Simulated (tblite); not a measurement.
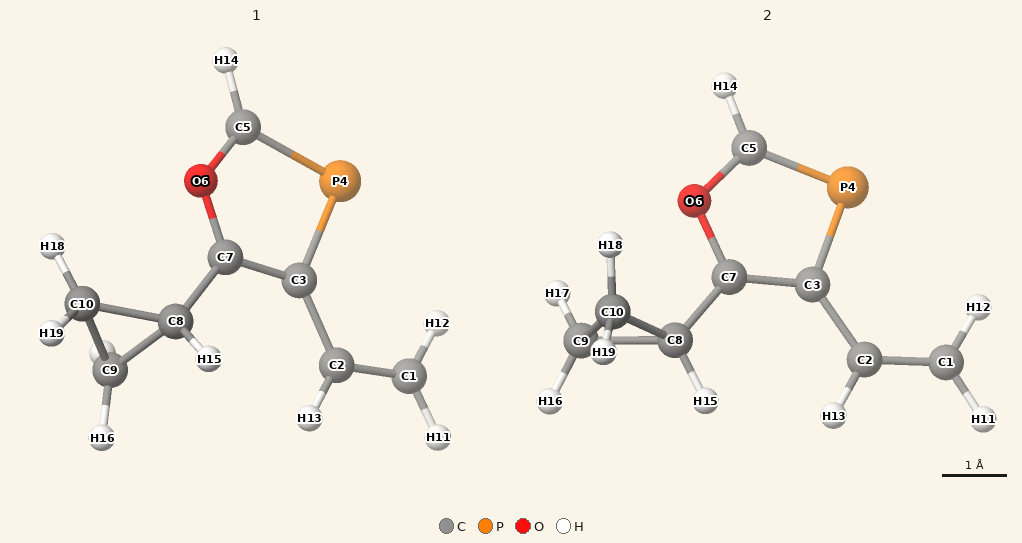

Two geometries of C$_{8}$H$_{9}$OP, drawn at one scale. One is the start of a relaxation, the other its converged end. Style: ball-and-stick. Shown at a tilt.

Level of theory: GFN2-xTB geometry optimisation, gas phase (tblite). 

### Which one is relaxed?

Structure 2 is the relaxed one. H17 moves most after the best rigid fit: 1.37 Å. By element the largest moves are H 1.37 Å, C 0.79 Å, O 0.61 Å, P 0.13 Å. Near-neighbour distances that change, for instance: P4–C5 1.902 → 1.703 Å, C3–P4 1.911 → 1.788 Å, C5–O6 1.263 → 1.339 Å, O6–C7 1.272 → 1.342 Å. Among the angles between lasting bonds that change: O6–C5–H14 125.4° → 115.1°, C5–O6–C7 121.4° → 111.7°, C3–C7–C8 120.5° → 128.9°. Groups turn about C7–C8 by about 55°. Over 132 geometry steps the energy falls by 1.256 eV.
